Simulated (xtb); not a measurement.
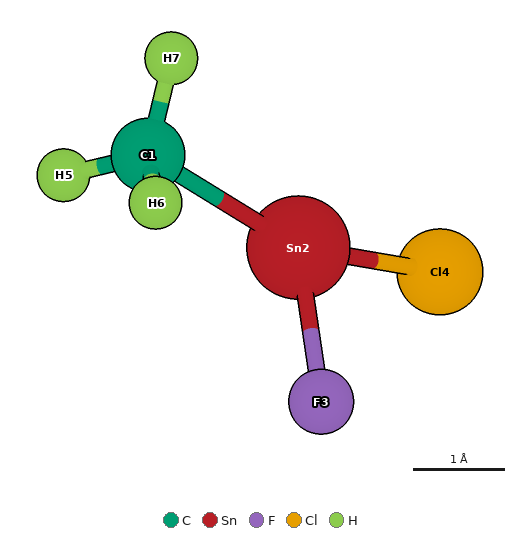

**Figure 1.** The structure (ball-and-stick view, seen at a tilt; atoms are numbered from 1 in the order of the input). Sticks mark near contacts. Bond lengths as drawn: Cl–Sn 2.32 Å, C–H 1.11 Å, C–Sn 2.32 Å and F–Sn 2.02 Å.

**Run report: CH3ClFSn (charge +1), frequency calculation (part 1 of 2)**

System: CH3ClFSn, charge +1.
Method: GFN2-xTB, GBSA solvent dmso (xtb 6.7.1).

The geometry was optimised with GFN2-xTB/GBSA(dmso).

**Output**
```
* xtb version 6.7.1
   ID    Z sym.   atoms
    1    6 c      1
    2   50 sn     2
    3    9 f      3
    4   17 cl     4
    5    1 h      5-7

           -------------------------------------------------
          |                Calculation Setup                |
           -------------------------------------------------

          program call               : xtb coord --gfn 2 --json --hess --gbsa dmso --chrg 1 --uhf 0
          coordinate file            : coord
          omp threads                :                     1

           -------------------------------------------------
          |                 G F N 2 - x T B                 |
           -------------------------------------------------

      * Hamiltonian:
        H0-scaling (s, p, d)           1.850000    2.230000    2.230000
        zeta-weighting                 0.500000
      * Dispersion:
        s8                             2.700000
        a1                             0.520000
        a2                             5.000000
        s9                             5.000000
      * Repulsion:
        kExp                           1.500000    1.000000
        rExp                           1.000000
      * Coulomb:
        alpha                          2.000000
        third order                    shell-resolved
        anisotropic                    true
        a3                             3.000000
        a5                             4.000000
        cn-shift                       1.200000
        cn-exp                         4.000000
        max-rad                        5.000000

      * Solvation model:               GBSA
        Solvent                        dmso
        Parameter file                 internal GFN2-xTB/GBSA
        Dielectric constant                4.6680E+01
        Reference state                gsolv [1 M gas/solution]
        Free energy shift                  5.1617E-03 Eh       3.2390E+00 kcal/mol
        Temperature                        2.9815E+02 K
        Density                            1.1000E+00 kg/L
        Solvent mass                       7.8130E+01 g/mol
        Interaction kernel             Still
        Born radius scaling (c1)           1.6395E+00
        Born radii integrator          GBOBC
        Born offset                        2.2292E-03 a0       4.2127E-03 AA
        H-bond correction              true
        Ion screening                  false
        Surface tension                    1.0000E-05 Eh       1.5569E+01 dyn/cm
        Grid points                               230 per atom

          ...................................................
          :                      SETUP                      :
          :.................................................:
          :  # basis functions                  31          :
          :  # atomic orbitals                  29          :
          :  # shells                           13          :
          :  # electrons                        24          :
          :  max. iterations                   250          :
          :  Hamiltonian                  GFN2-xTB          :
          :  restarted?                      false          :
          :  GBSA solvation                   true          :
          :  PC potential                    false          :
          :  electronic temp.          300.0000000     K    :
          :  accuracy                    1.0000000          :
          :  -> integral cutoff          0.2500000E+02      :
          :  -> integral neglect         0.1000000E-07      :
          :  -> SCF convergence          0.1000000E-05 Eh   :
          :  -> wf. convergence          0.1000000E-03 e    :
          :  Broyden damping             0.4000000          :
          :  net charge                          1          :
          :  unpaired electrons                  0          :
          ...................................................

 iter      E             dE          RMSdq      gap      omega  full diag
   1     -8.9751623 -0.897516E+01  0.628E+01    1.50       0.0  T
   2     -9.2069020 -0.231740E+00  0.580E+01   12.30       1.0  T
   3    -14.4094336 -0.520253E+01  0.963E+00    3.11       1.0  T
   4    -14.6243630 -0.214929E+00  0.774E+00    2.67       1.0  T
   5    -14.6141837  0.101793E-01  0.763E+00    2.67       1.0  T
   6    -14.7204962 -0.106313E+00  0.759E+00    2.55       1.0  T
   7    -14.7708875 -0.503912E-01  0.497E+00    2.40       1.0  T
   8    -14.7754409 -0.455339E-02  0.158E+00    2.14       1.0  T
   9    -14.7741792  0.126171E-02  0.837E-01    2.12       1.0  T
  10    -14.7764414 -0.226223E-02  0.114E+00    2.15       1.0  T
  11    -14.7768616 -0.420178E-03  0.102E+00    2.19       1.0  T
  12    -14.7769971 -0.135495E-03  0.779E-01    2.21       1.0  T
  13    -14.7770648 -0.677665E-04  0.147E-01    2.20       1.0  T
  14    -14.7770614  0.338814E-05  0.379E-01    2.19       1.0  T
  15    -14.7771037 -0.422880E-04  0.134E-01    2.20       1.0  T
  16    -14.7771112 -0.748293E-05  0.249E-02    2.21       1.5  T
  17    -14.7771113 -0.519549E-07  0.130E-02    2.21       2.9  T
  18    -14.7771113 -0.114861E-07  0.627E-03    2.20       6.0  T
  19    -14.7771113 -0.316450E-07  0.165E-03    2.21      22.9  T
  20    -14.7771113 -0.240705E-08  0.206E-03    2.21      18.3  T
  21    -14.7771113 -0.113744E-08  0.493E-04    2.21      76.6  T
  22    -14.7771113 -0.625313E-10  0.921E-05    2.21     410.4  T

   *** convergence criteria satisfied after 22 iterations ***

         #    Occupation            Energy/Eh            Energy/eV
      -------------------------------------------------------------
         1        2.0000           -1.0990231             -29.9059
       ...           ...                  ...                  ...
         6        2.0000           -0.5531530             -15.0521
         7        2.0000           -0.5253917             -14.2966
         8        2.0000           -0.5183175             -14.1041
         9        2.0000           -0.5115228             -13.9192
        10        2.0000           -0.5049639             -13.7408
        11        2.0000           -0.5032842             -13.6951
        12        2.0000           -0.4980322             -13.5521 (HOMO)
        13                         -0.4169918             -11.3469 (LUMO)
        14                         -0.2737397              -7.4488
        15                         -0.2058861              -5.6024
        16                         -0.1710090              -4.6534
        17                         -0.1418711              -3.8605
       ...                                ...                  ...
        29                          0.5587404              15.2041
      -------------------------------------------------------------
                  HL-Gap            0.0810404 Eh            2.2052 eV
             Fermi-level           -0.4575120 Eh          -12.4495 eV

 SCC (total)                   0 d,  0 h,  0 min,  0.005 sec
 SCC setup                      ...        0 min,  0.000 sec (  2.579%)
 Dispersion                     ...        0 min,  0.000 sec (  0.541%)
 classical contributions        ...        0 min,  0.000 sec (  0.285%)
 integral evaluation            ...        0 min,  0.000 sec ( 10.163%)
 iterations                     ...        0 min,  0.003 sec ( 69.427%)
 molecular gradient             ...        0 min,  0.001 sec ( 15.926%)
 printout                       ...        0 min,  0.000 sec (  0.898%)

         :::::::::::::::::::::::::::::::::::::::::::::::::::::
         ::                     SUMMARY                     ::
         :::::::::::::::::::::::::::::::::::::::::::::::::::::
         :: total energy             -14.729586252354 Eh    ::
         :: w/o Gsasa/hb/shift       -14.716239004491 Eh    ::
         :: gradient norm              0.000050797540 Eh/a0 ::
         :: HOMO-LUMO gap              2.205221089174 eV    ::
         ::.................................................::
         :: SCC energy               -14.777108413241 Eh    ::
         :: -> isotropic ES            0.092892904872 Eh    ::
         :: -> anisotropic ES         -0.027363904695 Eh    ::
         :: -> anisotropic XC         -0.004528798627 Eh    ::
         :: -> dispersion             -0.003170860085 Eh    ::
         :: -> Gsolv                  -0.093351574049 Eh    ::
         ::    -> Gelec               -0.080004326186 Eh    ::
         ::    -> Gsasa               -0.009743805430 Eh    ::
         ::    -> Ghb                 -0.008765180578 Eh    ::
         ::    -> Gshift               0.005161738145 Eh    ::
         :: repulsion energy           0.047522160887 Eh    ::
         :: add. restraining           0.000000000000 Eh    ::
         :: total charge               1.000000000000 e     ::
         :::::::::::::::::::::::::::::::::::::::::::::::::::::

           -------------------------------------------------
          |                Numerical Hessian                |
           -------------------------------------------------
step length          :   0.00500
SCC accuracy         :   0.30000
Hessian scale factor :   1.00000
frozen atoms in %    :   0.00000    0
RMS gradient         :   0.00005
estimated CPU  time      0.00 min

writing file <hessian>, containing the non-mass-weighted Hessian matrix in atomic units (Eₕ/Bohr²).

 projected vibrational frequencies (cm⁻¹)
eigval :       -0.00    -0.00    -0.00     0.00     0.00     0.00
eigval :       70.79    82.50    94.56   117.90   240.03   343.98
eigval :      387.93   668.18   687.86  1090.80  1210.00  1216.85
eigval :     2734.89  2782.21  2802.21
           -------------------------------------------------
          |                Property Printout                |
           -------------------------------------------------

    * Orbital Energies and Occupations

         #    Occupation            Energy/Eh            Energy/eV
      -------------------------------------------------------------
         1        2.0000           -1.0990230             -29.9059
         2        2.0000           -0.9210339             -25.0626
         3        2.0000           -0.7844791             -21.3468
         4        2.0000           -0.6627324             -18.0339
         5        2.0000           -0.5552080             -15.1080
         6        2.0000           -0.5531530             -15.0521
         7        2.0000           -0.5253917             -14.2966
         8        2.0000           -0.5183174             -14.1041
         9        2.0000           -0.5115227             -13.9192
        10        2.0000           -0.5049638             -13.7408
        11        2.0000           -0.5032842             -13.6951
        12        2.0000           -0.4980321             -13.5521 (HOMO)
        13                         -0.4169918             -11.3469 (LUMO)
        14                         -0.2737395              -7.4488
        15                         -0.2058857              -5.6024
        16                         -0.1710084              -4.6534
        17                         -0.1418706              -3.8605
        18                         -0.1113196              -3.0292
        19                         -0.0527309              -1.4349
        20                         -0.0459940              -1.2516
        21                         -0.0426016              -1.1592
        22                         -0.0422116              -1.1486
        23                         -0.0409502              -1.1143
       ...                                ...                  ...
        29                          0.5587408              15.2041
      -------------------------------------------------------------
                  HL-Gap            0.0810403 Eh            2.2052 eV
             Fermi-level           -0.4575119 Eh          -12.4495 eV

     #   Z          covCN         q      C6AA      α(0)
     1   6          3.592    -0.140    23.911     7.084
Molecule has no symmetry elements
It seems to be the C1 point group
     2  50          2.337     0.574   391.888    40.665
     3   9          0.702    -0.324    12.616     4.194
     4  17          0.808     0.121    95.546    14.953
     5   1          0.922     0.253     0.865     1.455
     6   1          0.922     0.264     0.825     1.421
     7   1          0.922     0.252     0.871     1.459
```

The xtb run behind this (7 atoms in its input) took 0.12 s of wall time on one thread of Arm Neoverse V2. Launch command: `xtb coord --gfn 2 --json --hess --gbsa dmso --chrg 1 --uhf 0 | tee coord.out`. The host was shared with other jobs, which can slow a run.
